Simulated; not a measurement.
# Run report: Fe2Co3, phonon calculation

The run: phonon calculation of Fe2Co3 (5 atoms in the cell). Method and program: DFT PBE, scalar-relativistic, plane waves, PAW.

The structure was made by a generator, so it may or may not be a known phase. The run did not end well. Figures and captions count atoms from 1; the log counts them from 0 in places.

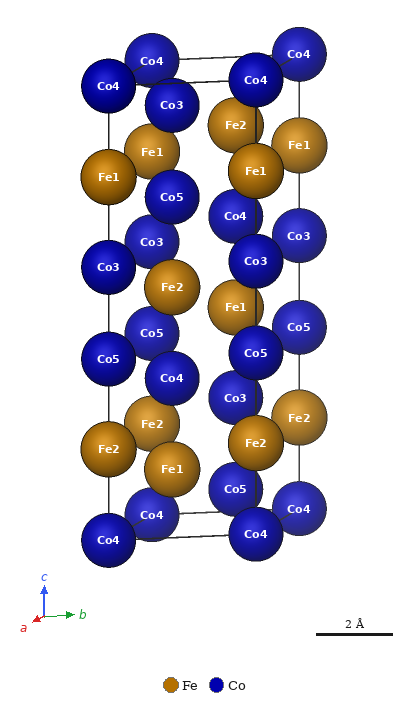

Fig. 1: The structure as given in the input (spheres-only view of the cell 3 times as large as that of the calculation, set on its symmetry axes, seen slightly off an axis; atoms are numbered from 1 in the order of the input).

## The input
```yaml
crystal:
  lattice:
    - [2.006809996, 1.1586322914, 4.0769014412]
    - [-2.006809996, 1.1586322914, 4.0769014412]
    - [0.0, -2.3172645828, 4.0769014412]
  atoms:
    - { symbol: Fe, position: [0.7995619907, 0.7995619907, 0.7995619907], spin: 2.87 }
    - { symbol: Fe, position: [0.2004380093, 0.2004380093, 0.2004380093], spin: 2.87 }
    - { symbol: Co, position: [0.6009526192, 0.6009526192, 0.6009526192], spin: 2.02 }
    - { symbol: Co, position: [0.0, 0.0, 0.0], spin: 2.05 }
    - { symbol: Co, position: [0.3990473808, 0.3990473808, 0.3990473808], spin: 2.02 }
basis:
  ecutwfc: 420
kpoints:
  mp_grid: { grid: [12, 12, 12] }
hamiltonian:
  xc: pbe
scf:
  occupations: { method: gaussian, width: 0.2 }
output:
  eigenvalues: true
  populations: true
magnetization:
  spin_polarized: true
phonons:
  method: dfpt
  eigenvectors: true
  qmesh: [2, 2, 2]
  temperatures: { t_max: 1000, t_step: 100 }
  qpath:
    path:
      - [[0.0, 0.0, 0.0], [0.5, 0.5, 0.5], [0.77948905, 0.22051095, 0.5]]
      - [[0.5, -0.22051095, 0.22051095], [0.5, 0.0, 0.0], [0.0, 0.0, 0.0], [0.36025547, -0.36025547, 0.0]]
      - [[0.63974453, 0.0, 0.36025547], [0.5, 0.0, 0.5], [0.0, 0.0, 0.0]]
    npoints: 8
```

Command:
```bash
dft run input.yaml --threads 4 --pin off --max-ram 8192MiB --backend cpu --events-out ev --progress --plain --runs-dir out
```

## What the program printed
```
Warning: phonons: the dynamical matrix that this run interpolates holds no multipole term above the dipole-dipole one, and a site of this crystal is no centre of inversion, so its interpolated transverse optical and acoustic branches and sound speeds can stay off near Gamma, and the density of states and the thermodynamics with them. What a run solves at a wave vector of phonons.qpoints, Gamma apart, where the deck admits one, is free of this, and under fd what a larger phonons.supercell samples
Engine: dft, x86_64-unknown-linux-gnu
Pseudopotentials: kind: paw
Pseudopotential: Fe, paw, valence charge 16, recommended cutoff 420 eV (normal), Fe.paw
Pseudopotential: Co, paw, valence charge 17, recommended cutoff 420 eV (normal), Co.paw
Functional definition: PBE
  parameter kappa = 0.804
  parameter beta = 0.06672455060314922
  exchange = pbe_x(kappa = kappa, mu = beta*pi^2/3)
  correlation = pbe_c(beta = beta)
Crystal: 5 atoms, lattice volume = 56.877 Å³
Basis set: ecut = 420 eV, 1141 PW (Γ), exchange–correlation on 64×64×64 points (8 copies of the dense FFT grid, shifted against one another)
Bands: 57, of which v1, the nominal top of the filled ones, is band 42 counted from 1 (41 counted from 0)
Symmetry: 12 space group operations
Space group: R-3m (ITA 166), of the structure as read, at distance tolerance 3.8e-5 Å
Magnetic group: BNS 166.97 (UNI 1327), of the structure as read, at distance tolerance 3.8e-5 Å
k-points: 189 of 1728
Non-local potential: Fe, projectors of the file, l = 0: 3, l = 1: 2, l = 2: 3, l = 3: 1
Non-local potential: Co, projectors of the file, l = 0: 3, l = 1: 2, l = 2: 3, l = 3: 1
PAW form: soft (Blöchl's): semilocal exchange-correlation on the pseudo side does not see the compensation charge
PAW one-centre angular grid: Fe, 590 points (default); XC on 64 Gauss nodes
PAW one-centre angular grid: Co, 590 points (default); XC on 64 Gauss nodes
Initial density: superposition of atomic densities (chi_scale 0.1, normalization cell)
Starting moments: Σ|m| = 11.83 μB on 5 of 5 sites
Initial wavefunctions: pseudopotential atomic-orbital guess
Functional: x = pbe(κ = 0.804, μ = 0.2195149727645171), c = pbe(β = 0.06672455060314922)
SCF 1 converged in 15 iterations: F = -24339.445229 eV  dr2 = 9.16e-9
  greatest PAW one-centre occupation: 1.002 electrons in one spin orbital (limit 2), on the Fe atom at site 1 (counted from 0), in its partial waves of l = 1
a single point of the input's cell can leave the moments in the input for a lower state (scf.lower_state_search): this run first made a single point of its cell. This run's own SCFs start from the density of the state that the single point found, with the moments in the input. The single point stayed on the moments in the input.
Initial density: read from a saved state, or passed on in memory by an earlier SCF of this step, an earlier step, the calling program or the single point that the run made first
Stability of the state it starts from, as read at its close in the collinear treatment: not read negative (Ritz values of 1 − χ₀K, real part plus size of imaginary part, from 0.82 to 1.0, by its mixing steps under the symmetry group of the SCF that read it); its run was given moments
Starting moments: Σ|m| = 11.83 μB on 5 of 5 sites; this step starts from the density that it was given
iter 1 solved again at ethr=8.08e-9 eV; its pass at ethr=3.10e-3 eV (dr2=6.71e-6 eV) is discarded
SCF iter   1: F=—  HF=-24339.445229 eV  |F-HF|=—  |Δ(HF+E_count)|=         —  Δρ=1.73e-6 (↑1.73e-6 ↓7.21e-7)  dr2=2.06e-9  dr2_m=3.22e-10  M=10.478 μB ∫|m|=11.189 μB  β_m=0.65  ethr=8.08e-9  ⟨swp⟩=4.0  Hψ=139911  notcnv=0
preconditioner: auto → none  [metal: Δε(μ)=0.002 eV  Ē_g=8.578 eV  σ=0.200 eV  W_gap=0.01  n_scr=8 (ndim 8)  ℏωp=32.3 eV  f_vac=0.000  D(μ)=5.51/eV (n_scr^D=70)]
SCF iter   2: F=—  HF=-24339.445229 eV  |F-HF|=—  |Δ(HF+E_count)|=   5.11e-9  Δρ=2.69e-6 (↑2.69e-6 ↓1.85e-6)  dr2=7.00e-9  dr2_m=1.71e-10  M=10.478 μB ∫|m|=11.189 μB  β_m=0.30  ethr=2.49e-12  ⟨swp⟩=2.7  Hψ=40251  notcnv=0
SCF iter   3: F=—  HF=-24339.445229 eV  |F-HF|=—  |Δ(HF+E_count)|=   1.24e-9  Δρ=4.78e-7 (↑3.06e-7 ↓4.78e-7)  dr2=1.36e-10  dr2_m=1.60e-11  M=10.478 μB ∫|m|=11.189 μB  β_m=0.65  ethr=2.49e-12  ⟨swp⟩=2.0  Hψ=37733  notcnv=0
SCF iter   4: F=—  HF=-24339.445229 eV  |F-HF|=—  |Δ(HF+E_count)|=  2.33e-10  Δρ=4.64e-7 (↑4.03e-7 ↓4.64e-7)  dr2=1.88e-10  dr2_m=2.33e-11  M=10.478 μB ∫|m|=11.189 μB  β_m=0.60  ethr=1.00e-12  ⟨swp⟩=2.2  Hψ=29147  notcnv=0
SCF iter   5: F=—  HF=-24339.445229 eV  |F-HF|=—  |Δ(HF+E_count)|=  4.00e-11  Δρ=3.24e-7 (↑3.24e-7 ↓1.91e-7)  dr2=2.82e-11  dr2_m=2.18e-11  M=10.478 μB ∫|m|=11.189 μB  β_m=0.59  ethr=1.00e-12  ⟨swp⟩=2.0  Hψ=28071  notcnv=0
SCF iter   6: F=—  HF=-24339.445229 eV  |F-HF|=—  |Δ(HF+E_count)|=  3.64e-12  Δρ=1.73e-7 (↑1.73e-7 ↓9.94e-8)  dr2=3.68e-12  dr2_m=8.38e-12  M=10.478 μB ∫|m|=11.189 μB  β_m=0.78  ethr=1.00e-12  ⟨swp⟩=1.0  Hψ=21546  notcnv=0
SCF iter   7: F=—  HF=-24339.445229 eV  |F-HF|=—  |Δ(HF+E_count)|=  1.46e-11  Δρ=1.53e-7 (↑1.53e-7 ↓1.28e-7)  dr2=2.94e-11  dr2_m=1.32e-12  M=10.478 μB ∫|m|=11.189 μB  β_m=0.56  ethr=1.00e-12  ⟨swp⟩=1.0  Hψ=21546  notcnv=0
SCF iter   8: F=—  HF=-24339.445229 eV  |F-HF|=—  |Δ(HF+E_count)|=  7.28e-12  Δρ=3.48e-8 (↑3.48e-8 ↓2.68e-8)  dr2=4.12e-13  dr2_m=3.34e-13  M=10.478 μB ∫|m|=11.189 μB  β_m=0.71  ethr=1.00e-12  ⟨swp⟩=1.0  Hψ=21546  notcnv=0
SCF iter   9: F=-24339.445229 eV  HF=-24339.445229 eV  |F-HF|=0.00e0  |Δ(HF+E_count)|=  3.64e-12  Δρ=2.48e-8 (↑1.67e-8 ↓2.48e-8)  dr2=5.99e-13  dr2_m=5.69e-14  M=10.478 μB ∫|m|=11.189 μB  ethr=1.00e-12  ⟨swp⟩=3.0  Hψ=73338  notcnv=0
SCF 2 converged in 9 iterations: F = -24339.445229 eV  dr2 = 5.99e-13
iter 1 solved again at ethr=1.68e-8 eV; its pass at ethr=3.10e-3 eV (dr2=1.40e-5 eV) is discarded
SCF iter   1: F=—  HF=-24339.445229 eV  |F-HF|=—  |Δ(HF+E_count)|=         —  Δρ=8.11e-7 (↑3.00e-7 ↓8.11e-7)  dr2=3.81e-10  dr2_m=9.83e-11  M=10.478 μB ∫|m|=11.189 μB  β_m=0.30  ethr=1.68e-8  ⟨swp⟩=3.9  Hψ=135519  notcnv=0
eigensolver tolerance schedule: the retry pair's looser diagonalisation over-reported the residual by 36642.79 of it (diagonalisation noise at 0.25 of the residual, at the tolerance the schedule requests for it); recorded, not acted on — ethr = c·dr2/N_el stays at c = 1.0e-1
preconditioner: auto → Kerker (q_TF=auto, 2.906 Å⁻¹)  [metal: Δε(μ)=0.002 eV  Ē_g=8.578 eV  σ=0.200 eV  W_gap=0.01  n_scr=20 (ndim 8)  ℏωp=32.3 eV  f_vac=0.000  D(μ)=5.51/eV (n_scr^D=70)]
spin=Collinear: Kerker preconditioning applied to the charge; magnetization (m = ρ↑ − ρ↓) channel mixes plain (no charge-response kernel on spin).
SCF iter   2: F=—  HF=-24339.445229 eV  |F-HF|=—  |Δ(HF+E_count)|=   1.83e-7  Δρ=1.24e-6 (↑3.50e-7 ↓1.24e-6)  dr2=1.22e-9  dr2_m=1.07e-10  M=10.478 μB ∫|m|=11.189 μB  β_m=0.30  ethr=1.00e-12  ⟨swp⟩=3.0  Hψ=47540  notcnv=0
SCF iter   3: F=—  HF=-24339.445229 eV  |F-HF|=—  |Δ(HF+E_count)|=  6.55e-11  Δρ=2.23e-7 (↑1.31e-7 ↓2.23e-7)  dr2=3.43e-11  dr2_m=5.76e-12  M=10.478 μB ∫|m|=11.189 μB  β_m=0.26  ethr=1.00e-12  ⟨swp⟩=1.0  Hψ=21546  notcnv=0
SCF iter   4: F=—  HF=-24339.445229 eV  |F-HF|=—  |Δ(HF+E_count)|=    0.00e0  Δρ=2.01e-7 (↑8.03e-8 ↓2.01e-7)  dr2=2.60e-11  dr2_m=4.62e-12  M=10.478 μB ∫|m|=11.189 μB  β_m=0.31  ethr=1.00e-12  ⟨swp⟩=1.0  Hψ=21546  notcnv=0
SCF iter   5: F=—  HF=-24339.445229 eV  |F-HF|=—  |Δ(HF+E_count)|=  3.64e-12  Δρ=1.43e-7 (↑5.39e-8 ↓1.43e-7)  dr2=1.25e-11  dr2_m=2.67e-12  M=10.478 μB ∫|m|=11.189 μB  β_m=0.25  ethr=1.00e-12  ⟨swp⟩=1.0  Hψ=21546  notcnv=0
SCF iter   6: F=-24339.445229 eV  HF=-24339.445229 eV  |F-HF|=7.28e-12  |Δ(HF+E_count)|=  3.64e-12  Δρ=1.06e-7 (↑4.24e-8 ↓1.06e-7)  dr2=6.41e-12  dr2_m=1.65e-12  M=10.478 μB ∫|m|=11.189 μB  ethr=1.00e-12  ⟨swp⟩=2.3  Hψ=32925  notcnv=0
SCF 3 converged in 6 iterations: F = -24339.445229 eV  dr2 = 6.41e-12
phonons: the bands overlap, so this run is a metal and interpolates without the dipole-dipole term. If the crystal is really an insulator or semiconductor, its LO-TO splitting is missing
NSCF: frozen V_eff on 189 k-points
WARN: eigensolver did not converge (σ=↑ k=21): 1 band(s) unlocked after 20 sweeps at ethr=2.10e-12 eV (storage-precision floor; scheduled 1.00e-12 eV) (lowest unlocked band 56, counted from 0; max residual 4.81e-6 eV among the unlocked bands, 4.81e-6 eV over every band; other slots of this pass that fall short are told together in one closing line; warning suppressed until the next SCF loop or pass starts)
WARN: eigensolver did not converge in 9 slots of this pass, the one above among them; of largest residual over every band (σ=↑ k=118): 1 band(s) unlocked (lowest unlocked band 56, counted from 0; max residual 8.37e-5 eV among the unlocked bands, 8.37e-5 eV over every band); of lowest unlocked band (σ=↑ k=21): band 56
NSCF: frozen V_eff on 476 k-points
DFPT response loops at q = (0, 0, 0) (fractional): preconditioner auto → Kerker (q_TF=auto, 2.906 Å⁻¹) (partly filled bands, converged f_vac=0.000); β = 1.00, the filter's whole step (`scf.mixing.beta` (0.30) is not read by the response loops under this deck's `scf.mixing.preconditioner`; to damp them name `kerker` or `kerker_dos`, under which they read `scf.mixing.beta`, and type it under 1.00, their step now; both keys bind the ground state too); Broyden in place of MSR1
the response loops of the zone centre start from zero, take more passes and end by a threshold: the memory limit or budget leaves too little room for the subspace of the ground state's own states beside the solves, or none could be made (phonons.method)
NSCF: frozen V_eff on 952 k-points
DFPT response loops at q = (0, 0, -0.5) (fractional): mixed as the last ones told, above
phonons.qmesh, q = [0.0000, 0.0000, -0.5000]: its response loops start from zero, take more passes and end by a threshold: the memory limit or budget leaves too little room for the subspace of the ground state's own states beside the solves, or none could be made (phonons.method)
```

## What the run reported

| quantity | value |
| --- | --- |
| outcome | stopped at the time limit |
| space group (tolerance 0.01 Å) | R-3m (166) |
| hardware | 4 threads of AMD EPYC (Zen 3), 189 GiB of memory available, shared host |
| wall time | 77 min (CPU time 4.9 h) |
| peak memory | 5.7 GiB |

## What went wrong

The run was cut off by its time limit, so the output is incomplete. Results for this metal are sensitive to the k-point mesh. Notes on the run: the eigensolver left some states unconverged.
